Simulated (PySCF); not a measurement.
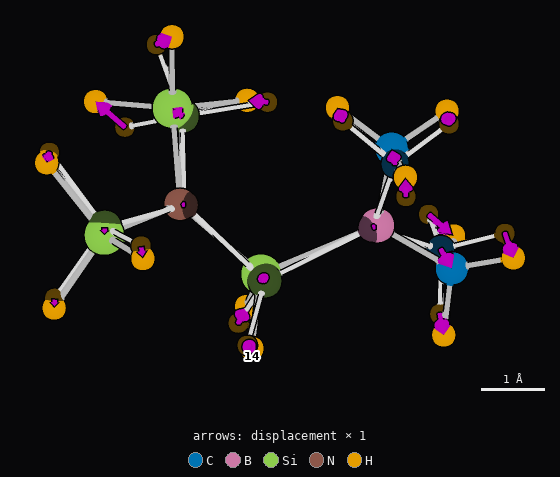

A relaxation of C2H14BNSi3. The starting structure is drawn faded, the final one solid; purple arrows show the displacements, at their true length. The two geometries are superimposed by the best rigid fit.

Style: ball-and-stick. Shown at a tilt.

The start comes from GFN2-xTB. Its atoms were then displaced at random by about 0.01 Å.

These are results of PySCF 2.14.0, density-fitted response routines, PBE0-D3(BJ)/def2-SVP geometry optimisation, gas phase, not measurements. 

Question: What happened in the run?

Answer: The atom that moves furthest after the best rigid fit is an H atom (0.75 Å). By element the largest moves are H 0.75 Å, C 0.45 Å, Si 0.25 Å, B 0.09 Å, N 0.09 Å. Near-neighbour distances that change, for instance: B–Si 1.929 → 2.031 Å, C–H 1.073 → 1.111 Å, H–Si 1.463 → 1.496 Å, N–Si 1.793 → 1.771 Å. Bond angles that change, for instance: B–Si–H 117.1° → 108.9°, B–C–H 110.6° → 103.7°, B–Si–H 118.9° → 112.1°. Among other motions, groups turn about B–Si by about 25°. After 14 geometry steps the energy has fallen by 7.88 kcal/mol.

Run time: the PBE0-D3(BJ)/def2-SVP geometry optimisation behind this (21 atoms in its input) took 5.3 min of wall time on one thread of Arm Neoverse V1, with a peak memory of 0.93 GiB. The host was shared with other jobs.
